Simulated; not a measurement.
## Single-point calculation of LiTi2O4 (part 1 of 3)

- system: LiTi2O4 (R-3m, 7 atoms in the cell)
- method: DFT PBE, scalar-relativistic, plane waves, PAW, spin-polarised

The structure was made by a generator, so it may or may not be a known phase. Figures and captions count atoms from 1; the log counts them from 0 in places.

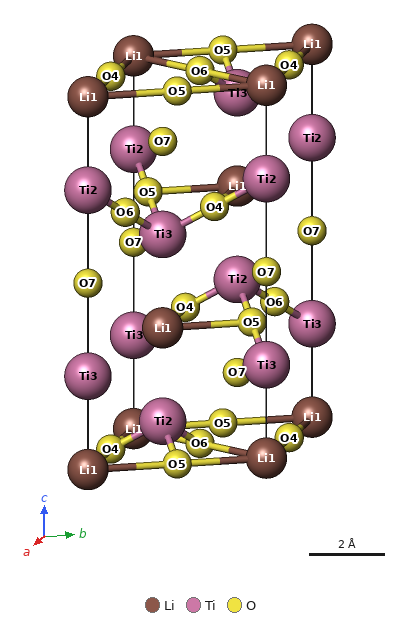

Figure 1. The structure as given in the input (ball-and-stick view of the cell 3 times as large as that of the calculation, set on its symmetry axes, seen slightly off an axis; atoms are numbered from 1 in the order of the input).

Input:
```yaml
crystal:
  lattice:
    - [2.48089297, 1.43234422, 3.41448018]
    - [-2.48089297, 1.43234422, 3.41448018]
    - [0.0, -2.86468844, 3.41448018]
  atoms:
    - { symbol: Li, position: [0.0, 0.0, 0.0] }
    - { symbol: Ti, position: [0.74952175, 0.74952175, 0.74952175], spin: 1.0 }
    - { symbol: Ti, position: [0.25047825, 0.25047825, 0.25047825], spin: 1.0 }
    - { symbol: O, position: [0.5, 0.5, 0.0] }
    - { symbol: O, position: [0.0, 0.5, 0.5] }
    - { symbol: O, position: [0.5, 0.0, 0.5] }
    - { symbol: O, position: [0.5, 0.5, 0.5] }
basis:
  ecutwfc: 420
kpoints:
  mp_grid: { grid: [6, 6, 6] }
hamiltonian:
  xc: pbe
scf:
  occupations: { method: gaussian, width: 0.1 }
  lower_state_search: "off"
output:
  forces: true
  stress: true
  eigenvalues: true
  populations: true
magnetization:
  spin_polarized: true
```

Run on 1 thread of Intel Xeon (Sapphire Rapids), 128 GiB of memory available, shared host.

Launch command:
```bash
dft run input.yaml --threads 1 --pin off --max-ram 2560MiB --backend cpu --events-out ev --progress --plain --runs-dir out
```

What the program printed:
```
Engine: dft, x86_64-unknown-linux-gnu
Pseudopotentials: kind: paw
Pseudopotential: Li, paw, valence charge 3, recommended cutoff 420 eV (normal), Li.paw
Pseudopotential: Ti, paw, valence charge 12, recommended cutoff 420 eV (normal), Ti.paw
Pseudopotential: O, paw, valence charge 6, recommended cutoff 420 eV (normal), O.paw
Functional definition: PBE
  parameter kappa = 0.804
  parameter beta = 0.06672455060314922
  exchange = pbe_x(kappa = kappa, mu = beta*pi^2/3)
  correlation = pbe_c(beta = beta)
Crystal: 7 atoms, lattice volume = 72.800 Å³
Basis set: ecut = 420 eV, 1391 PW (Γ), exchange–correlation on 60×60×60 points (8 copies of the dense FFT grid, shifted against one another)
Bands: 34, of which v1, the nominal top of the filled ones, is band 26 counted from 1 (25 counted from 0)
Symmetry: 12 space group operations
Space group: R-3m (ITA 166), of the structure as read, at distance tolerance 4.2e-5 Å
Magnetic group: BNS 166.97 (UNI 1327), of the structure as read, at distance tolerance 4.2e-5 Å
k-points: 32 of 216
Non-local potential: Li, projectors of the file, l = 0: 3, l = 1: 2, l = 2: 1
Non-local potential: Ti, projectors of the file, l = 0: 3, l = 1: 2, l = 2: 3, l = 3: 1
Non-local potential: O, projectors of the file, l = 0: 2, l = 1: 2, l = 2: 1
PAW form: soft (Blöchl's): semilocal exchange-correlation on the pseudo side does not see the compensation charge
PAW one-centre angular grid: Li, 110 points (default); XC on 64 Gauss nodes
PAW one-centre angular grid: Ti, 590 points (default); XC on 64 Gauss nodes
PAW one-centre angular grid: O, 110 points (default); XC on 64 Gauss nodes
Initial density: superposition of atomic densities (chi_scale 0.1, normalization cell, long waves kept (reshape's long-wave potential 0.02 eV rms))
Starting moments: Σ|m| = 2 μB on 2 of 7 sites
Initial wavefunctions: pseudopotential atomic-orbital guess
Functional: x = pbe(κ = 0.804, μ = 0.2195149727645171), c = pbe(β = 0.06672455060314922)
```

The PBE single point behind this (7 atoms in its input) took 30 s on one thread of Intel Xeon Platinum 8488C (Sapphire Rapids). The machine was shared with other jobs. The program was a development build.
